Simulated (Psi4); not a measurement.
**GaHClO: single-point calculation**

GaHClO, multiplicity 2, SMILES [O][GaH][Cl], computed with r2SCAN/def2-TZVPP, UKS (Psi4 1.11).

The geometry comes from this level: PBE0-D4/def2-TZVP.

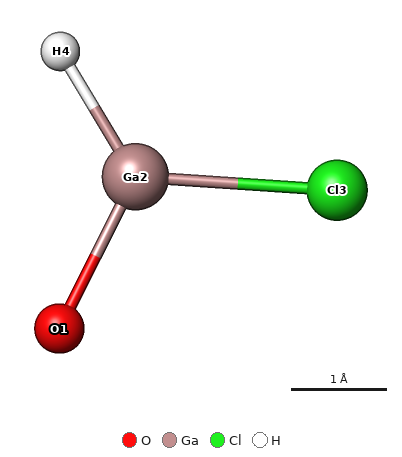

*The input geometry (ball-and-stick view, seen on its broad side; atoms are numbered from 1 in the order of the input). Sticks mark near contacts.*

Bond lengths as drawn: Cl–Ga 2.13 Å, Ga–H 1.54 Å and Ga–O 1.80 Å.

### The input (job.py)
```python
import psi4

psi4.set_memory('1600 MB')
psi4.set_num_threads(1)
psi4.core.set_output_file('run.log', False)

geom = psi4.geometry("""
0 2
O     -1.739800    -0.117700    -0.212200
Ga     0.030900     0.144300    -0.061200
Cl     1.050700    -1.557300     0.708800
H      0.713700     1.470500    -0.455700
symmetry c1
""")

psi4.set_options({
    'basis': 'def2-TZVPP',
    'reference': 'uks',
    'scf_type': 'df',
    'guess': 'sadno',
})

energy_value = psi4.energy("r2scan", molecule=geom)
print(f'r2scan energy: {energy_value:.10f} Eh')
```

Run on 1 thread of INTEL XEON PLATINUM @ 2.30GHz (Emerald Rapids), 24 GiB of memory available, shared host.

Run as:
```bash
python job.py
```

### The program's output
```
=> Loading Basis Set <=

    Name: DEF2-TZVPP
    Role: ORBITAL
    Keyword: BASIS

         ---------------------------------------------------------
                                   SCF
                              UKS Reference
                        1 Threads,   1525 MiB Core
         ---------------------------------------------------------

  ==> Geometry <==

    Molecular point group: c1
    Full point group: C1

    Geometry (in Angstrom), charge = 0, multiplicity = 2:

       Center              X                  Y                   Z               Mass
    ------------   -----------------  -----------------  -----------------  -----------------
         O           -1.837096788749     0.253786200332    -0.350452132034    15.994914619570
         GA          -0.066396788749     0.515786200332    -0.199452132034    68.925573500000
         CL           0.953403211251    -1.185813799668     0.570547867966    34.968852682000
         H            0.616403211251     1.841986200332    -0.593952132034     1.007825032230

  Running in c1 symmetry.

  Rotational constants: A =      0.53708  B =      0.11750  C =      0.09641 [cm^-1]
  Rotational constants: A =  16101.19615  B =   3522.54846  C =   2890.23554 [MHz]
  Nuclear repulsion =  240.936454910321658

  Charge       = 0
  Multiplicity = 2
  Electrons    = 57
  Nalpha       = 29
  Nbeta        = 28

  ==> Algorithm <==

  SCF Algorithm Type is DF.
  DIIS enabled.
  MOM disabled.
  Fractional occupation disabled.
  Guess Type is SADNO.
  Energy threshold   = 1.00e-06
  Density threshold  = 1.00e-06
  Integral threshold = 1.00e-12

  ==> Primary Basis <==

  Basis Set: DEF2-TZVPP
    Blend: DEF2-TZVPP
    Number of shells: 47
    Number of basis functions: 135
    Number of Cartesian functions: 154
    Spherical Harmonics?: true
    Max angular momentum: 3

  ==> DFT Potential <==

   => LibXC <=

    Version 7.1.2

   => Composite Functional: R2SCAN <=

    r2SCAN Meta-GGA XC Functional  (0.1021/acs.jpclett.0c02405)

    Deriv               =              1
    GGA                 =           TRUE
    Meta                =           TRUE

    Exchange Hybrid     =          FALSE
    MP2 Hybrid          =          FALSE

   => Exchange Functionals <=

    1.0000   XC_MGGA_X_R2SCAN

   => Correlation Functionals <=

    1.0000   XC_MGGA_C_R2SCAN

   => LibXC Density Thresholds  <==

    XC_MGGA_C_R2SCAN:  1.00E-15
    XC_MGGA_X_R2SCAN:  1.00E-11

   => Molecular Quadrature <=

    Radial Scheme          =       TREUTLER
    Pruning Scheme         =           NONE
    Nuclear Scheme         =       TREUTLER

    Blocking Scheme        =         OCTREE
    BS radius alpha        =              1
    Pruning alpha          =              1
    Radial Points          =             75
    Spherical Points       =            302
    Total Points           =          86622
    Total Blocks           =            723
    Max Points             =            256
    Max Functions          =            131
    Weights Tolerance      =       1.00E-15

   => Loading Basis Set <=

    Name: (DEF2-TZVPP AUX)
    Role: JKFIT
    Keyword: DF_BASIS_SCF

  ==> Integral Setup <==

  DFHelper Memory: AOs need 0.069 GiB; user supplied 0.521 GiB.
  SCF_SUBTYPE=INCORE selected. In-core MEM_DF algorithm will be used.
  Using in-core AOs.

  ==> MemDFJK: Density-Fitted J/K Matrices <==

    J tasked:                   Yes
    K tasked:                    No
    wK tasked:                   No
    Memory [MiB]:               533
    Algorithm:                 Core
    Schwarz Cutoff:           1E-12
    Mask sparsity (%):       4.9822
    Fitting Condition:        1E-10

   => Auxiliary Basis Set <=

  Basis Set: (DEF2-TZVPP AUX)
    Blend: DEF2-UNIVERSAL-JKFIT
    Number of shells: 129
    Number of basis functions: 489
    Number of Cartesian functions: 639
    Spherical Harmonics?: true
    Max angular momentum: 5

  Cached 100.0% of DFT collocation blocks in 0.597 [GiB].

  Minimum eigenvalue in the overlap matrix is 5.1929635418E-03.
  Reciprocal condition number of the overlap matrix is 1.1776437167E-03.
    Using symmetric orthogonalization.

  ==> Pre-Iterations <==

   -------------------------------------------------------
    Irrep   Nso     Nmo     Nalpha   Nbeta   Ndocc  Nsocc
   -------------------------------------------------------
     A        135     135      29      28      28       1
   -------------------------------------------------------
    Total     135     135      29      28      28       1
   -------------------------------------------------------

  ==> Iterations <==

                           Total Energy        Delta E     RMS |[F,P]|

   @DF-UKS iter   1: -2459.66188799436486   -2.45966e+03   1.72638e-02 DIIS/ADIIS
   @DF-UKS iter   2: -2460.16519028129278   -5.03302e-01   1.33213e-02 DIIS/ADIIS
   @DF-UKS iter   3: -2459.67723289638525    4.87957e-01   1.29059e-02 DIIS/ADIIS
   @DF-UKS iter   4: -2460.04341346963611   -3.66181e-01   8.67862e-03 DIIS/ADIIS
   @DF-UKS iter   5: -2460.79963344696444   -7.56220e-01   2.14909e-03 DIIS/ADIIS
   @DF-UKS iter   6: -2460.82901051481758   -2.93771e-02   1.39024e-03 DIIS/ADIIS
   @DF-UKS iter   7: -2460.84233400150288   -1.33235e-02   5.77967e-04 DIIS/ADIIS
   @DF-UKS iter   8: -2460.84570658647726   -3.37258e-03   1.04408e-04 DIIS/ADIIS
   @DF-UKS iter   9: -2460.84583077966590   -1.24193e-04   2.99461e-05 DIIS
   @DF-UKS iter  10: -2460.84584211105175   -1.13314e-05   1.51914e-05 DIIS
   @DF-UKS iter  11: -2460.84584534992018   -3.23887e-06   8.43462e-06 DIIS
   @DF-UKS iter  12: -2460.84584690774454   -1.55782e-06   3.14666e-06 DIIS
   @DF-UKS iter  13: -2460.84584730734696   -3.99602e-07   1.59880e-06 DIIS
   @DF-UKS iter  14: -2460.84584735081626   -4.34693e-08   5.31982e-07 DIIS
  Energy and wave function converged.

  ==> Post-Iterations <==

   Electrons on quadrature grid:
      Nalpha   =   28.9999964291 ; deviation = -3.571e-06
      Nbeta    =   27.9999993514 ; deviation = -6.486e-07
      Ntotal   =   56.9999957805 ; deviation = -4.220e-06

   @Spin Contamination Metric:   5.994348428E-03
   @S^2 Expected:                7.500000000E-01
   @S^2 Observed:                7.559943484E-01
   @S   Expected:                5.000000000E-01
   @S   Observed:                5.000000000E-01

    Orbital Energies [Eh]
    ---------------------

    Alpha Occupied:

       1A   -372.024279     2A   -101.190355     3A    -45.774272
       4A    -40.499049     5A    -40.495509     6A    -40.494468
       7A    -19.018866     8A     -9.366621     9A     -7.107944
      10A     -7.103260    11A     -7.102418    12A     -5.486441
      13A     -3.756961    14A     -3.748589    15A     -3.745641
      16A     -0.949902    17A     -0.819834    18A     -0.798188
      19A     -0.797580    20A     -0.795773    21A     -0.785367
      22A     -0.758001    23A     -0.445819    24A     -0.394053
      25A     -0.348549    26A     -0.337570    27A     -0.325043
      28A     -0.305940    29A     -0.300714

    Alpha Virtual:

      30A     -0.069849    31A     -0.047971    32A      0.022473
      33A      0.106692    34A      0.134563    35A      0.165271
      36A      0.172341    37A      0.186194    38A      0.198627
      39A      0.222058    40A      0.230699    41A      0.256268
      42A      0.314942    43A      0.364320    44A      0.387765
      45A      0.393266    46A      0.403819    47A      0.444334
      48A      0.465195    49A      0.496030    50A      0.516059
      51A      0.520579    52A      0.552715    53A      0.577108
      54A      0.673964    55A      0.712600    56A      0.742061
      57A      0.779747    58A      0.816437    59A      0.842906
      60A      0.866722    61A      0.917787    62A      0.955248
      63A      0.979071    64A      1.006070    65A      1.018464
      66A      1.093619    67A      1.110671    68A      1.175240
      69A      1.234471    70A      1.275041    71A      1.419792
      72A      1.519156    73A      1.539804    74A      1.760411
      75A      1.766410    76A      1.845942    77A      1.854081
      78A      1.901054    79A      1.911098    80A      1.918126
      81A      1.979893    82A      2.097082    83A      2.099107
      84A      2.136640    85A      2.141293    86A      2.160956
      87A      2.221609    88A      2.260654    89A      2.266807
      90A      2.285123    91A      2.289123    92A      2.301409
      93A      2.335966    94A      2.469718    95A      2.536184
      96A      2.624959    97A      2.671340    98A      2.710314
      99A      2.783000   100A      2.889234   101A      3.165438
     102A      3.197349   103A      3.345816   104A      3.361357
     105A      3.557861   106A      3.742341   107A      3.882063
     108A      3.900494   109A      3.976632   110A      4.099514
     111A      4.170537   112A      4.565209   113A      5.141293
     114A      5.144315   115A      5.149165   116A      5.186984
     117A      5.262597   118A      5.272788   119A      5.300153
     120A      5.650139   121A      6.215260   122A      6.246008
     123A      6.530096   124A      6.542066   125A      6.805325
     126A      8.041796   127A      8.049896   128A      8.124294
     129A      8.160702   130A      8.185000   131A     10.760681
     132A     10.785706   133A     11.093196   134A     24.902891
     135A     43.320230

    Beta Occupied:

       1A   -372.024401     2A   -101.190076     3A    -45.773819
       4A    -40.498995     5A    -40.495120     6A    -40.494111
       7A    -18.988966     8A     -9.366492     9A     -7.107397
      10A     -7.103155    11A     -7.102212    12A     -5.485902
      13A     -3.756839    14A     -3.747910    15A     -3.744921
      16A     -0.876627    17A     -0.819037    18A     -0.798161
      19A     -0.796411    20A     -0.795758    21A     -0.775882
      22A     -0.753661    23A     -0.441051    24A     -0.352194
      25A     -0.333094    26A     -0.319609    27A     -0.295596
      28A     -0.286515

    Beta Virtual:

      29A     -0.200134    30A     -0.068986    31A     -0.042717
      32A      0.028136    33A      0.115932    34A      0.139062
      35A      0.166476    36A      0.174529    37A      0.192656
      38A      0.202051    39A      0.224373    40A      0.229799
      41A      0.258630    42A      0.319571    43A      0.365341
      44A      0.393323    45A      0.396885    46A      0.405018
      47A      0.449152    48A      0.466979    49A      0.511495
      50A      0.522025    51A      0.533087    52A      0.559640
      53A      0.592970    54A      0.693655    55A      0.716219
      56A      0.763073    57A      0.780360    58A      0.817763
      59A      0.846659    60A      0.873347    61A      0.923153
      62A      0.961497    63A      0.979082    64A      1.007671
      65A      1.023074    66A      1.096574    67A      1.114585
      68A      1.180670    69A      1.244639    70A      1.290122
      71A      1.426509    72A      1.567605    73A      1.614863
      74A      1.761725    75A      1.767212    76A      1.847885
      77A      1.869878    78A      1.907650    79A      1.919663
      80A      1.933589    81A      2.006182    82A      2.097598
      83A      2.099625    84A      2.140684    85A      2.143928
      86A      2.169601    87A      2.223515    88A      2.264358
      89A      2.271200    90A      2.286118    91A      2.291488
      92A      2.314083    93A      2.345789    94A      2.472857
      95A      2.543125    96A      2.633303    97A      2.694134
      98A      2.784816    99A      2.836509   100A      2.916942
     101A      3.166122   102A      3.231272   103A      3.352674
     104A      3.371090   105A      3.564712   106A      3.751502
     107A      3.888980   108A      3.905690   109A      3.984409
     110A      4.110803   111A      4.177813   112A      4.574276
     113A      5.213641   114A      5.214654   115A      5.227263
     116A      5.234718   117A      5.257083   118A      5.285286
     119A      5.353186   120A      5.677038   121A      6.320454
     122A      6.360885   123A      6.533778   124A      6.647731
     125A      6.840532   126A      8.042090   127A      8.050182
     128A      8.124901   129A      8.161495   130A      8.185901
     131A     10.760963   132A     10.786217   133A     11.094440
     134A     24.903210   135A     43.331107

    Final Occupation by Irrep:
              A
    DOCC [    28 ]
    SOCC [     1 ]
    NA   [    29 ]
    NB   [    28 ]

  @DF-UKS Final Energy: -2460.84584735081626

   => Energetics <=

    Nuclear Repulsion Energy =            240.9364549103216575
    One-Electron Energy =               -3903.8908007278191690
    Two-Electron Energy =                1314.3243075378911726
    DFT Exchange-Correlation Energy =    -112.2158090712099323
    Empirical Dispersion Energy =           0.0000000000000000
    VV10 Nonlocal Energy =                  0.0000000000000000
    Total Energy =                      -2460.8458473508162569

  UHF NO Occupations:
  HONO-2 :   27  A 1.9989585
  HONO-1 :   28  A 1.9987889
  HONO-0 :   29  A 1.0000000
  LUNO+0 :   30  A 0.0012111
  LUNO+1 :   31  A 0.0010415
  LUNO+2 :   32  A 0.0005108
  LUNO+3 :   33  A 0.0002240

Computation Completed

Properties will be evaluated at   0.000000,   0.000000,   0.000000 [a0]

Properties computed using the SCF density matrix

 Multipole Moments:

 ------------------------------------------------------------------------------------
     Multipole            Electronic (a.u.)      Nuclear  (a.u.)        Total (a.u.)
 ------------------------------------------------------------------------------------

 L = 1.  Multiply by 2.5417464519 to convert [e a0] to [Debye]
 Dipole X            :          0.2858686            0.1307370            0.4166056
 Dipole Y            :          1.1824414           -0.5616012            0.6208402
 Dipole Z            :         -0.3947006            0.2243643           -0.1703363
 Magnitude           :                                                    0.7668228

 ------------------------------------------------------------------------------------

	total time  =         11 seconds =       0.18 minutes
```

### Standard output
```
r2scan energy: -2460.8458473508 Eh
```

### Key numbers

```json
{"quantity": "outcome", "value": "converged"}
{"quantity": "total energy", "value": "−2460.845847 hartree"}
{"quantity": "basis functions", "value": "135"}
{"quantity": "⟨S²⟩", "value": "0.756"}
{"quantity": "dipole moment", "value": "1.95 D"}
{"quantity": "wall time", "value": "12 s"}
{"quantity": "peak memory", "value": "0.91 GiB"}
```
